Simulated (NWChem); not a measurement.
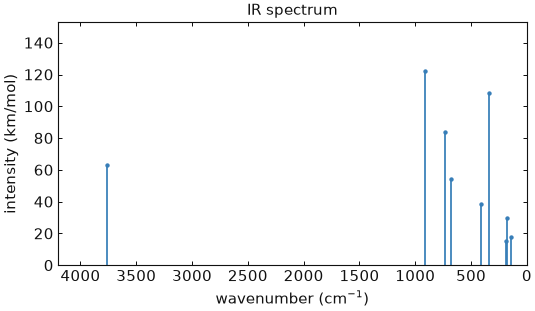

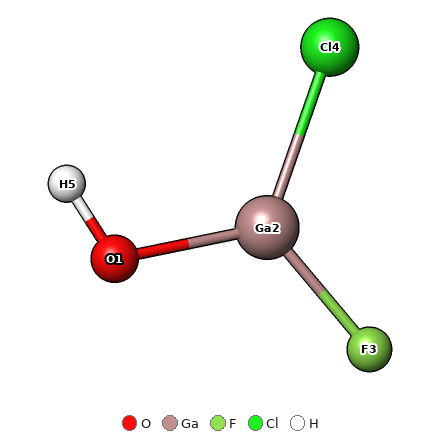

Infrared spectrum of GaHOClF, SMILES [OH][Ga]([F])[Cl], singlet. Unscaled harmonic wavenumbers and double-harmonic intensities, B3LYP/6-31G(d) (dispersion D3(BJ)), NWChem, at a geometry relaxed at this level, isolated molecule.

> Which lines are the most intense?

913.9 cm⁻¹ (122.3 km/mol), 341.3 cm⁻¹ (108.1 km/mol) and 736.3 cm⁻¹ (84.1 km/mol).

> List the modes.

```tsv
cm⁻¹	km/mol
143.6	17.7
175.7	29.8
186.0	15.1
341.3	108.1
413.1	38.8
683.0	54.2
736.3	84.1
913.9	122.3
3758.2	63.0
```

Caveats: double-zeta basis.

Run time: the NWChem run behind this (5 atoms in its input) took 5.2 min (wall time) on one thread of AMD EPYC 7B13 (Zen 3). Command: `nwchem job.nw > job.out`. The host was shared, so the time is rough.
